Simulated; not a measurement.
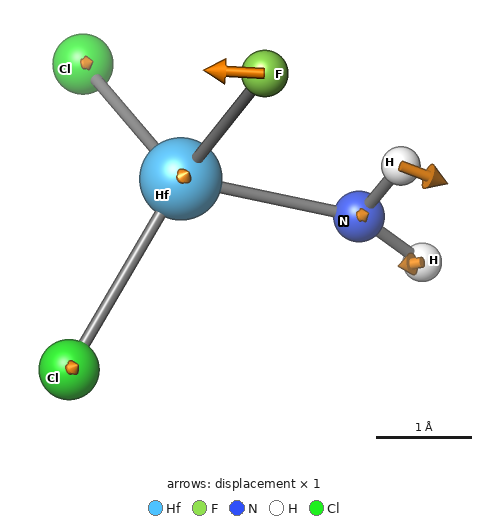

A relaxation of HfNH2Cl2F. The starting structure is drawn; orange arrows show the displacements, at their true length. The two geometries are superimposed by the best rigid fit.

The picture is a ball-and-stick view, seen face on.

The run was meant to prepare an end point of a later path (reaction) calculation, from a guessed geometry; whether the relaxed structure still is that end point isn't judged here.

All numbers below come from UKS B3LYP-D4/def2-SVP. Set-up: collinear spin; force threshold 0.03 eV/Å; at most 50 steps.

What did the optimiser do to the structure, and how much energy did it gain?

Answer. After 8 accepted moves (9 points after the start) the energy has fallen by 97.6 kJ/mol. Largest force component: 3.5 eV/Å at the start, 0.0028 eV/Å at the end. The line search rejected the trial step at point 8 of the run, counted from 0. The F atom moves most after the best rigid fit: 0.66 Å. By element the largest moves are F 0.66 Å, H 0.57 Å, Hf 0.17 Å, Cl 0.15 Å, N 0.13 Å. Among the contacts that change: F–Hf 2.189 → 1.907 Å, Hf–N 1.968 → 2.010 Å, Cl–Hf 2.360 → 2.369 Å, H–N 1.027 → 1.020 Å. Bond angles that change, for instance: Hf–N–H 97.9° → 125.6°, Hf–N–H 148.7° → 125.9°, F–Hf–N 83.7° → 105.1°.

The B3LYP-D4/def2-SVP relaxation behind this (7 atoms in its input) took 57 s of wall time on 4 threads of Arm Neoverse N1, with a peak memory of 0.37 GiB. Launch command: `dft run input.yaml --threads 4 --pin off --max-ram 5120MiB --backend cpu --events-out ev --progress --plain --runs-dir out`. The host was shared, and the program was a development build.
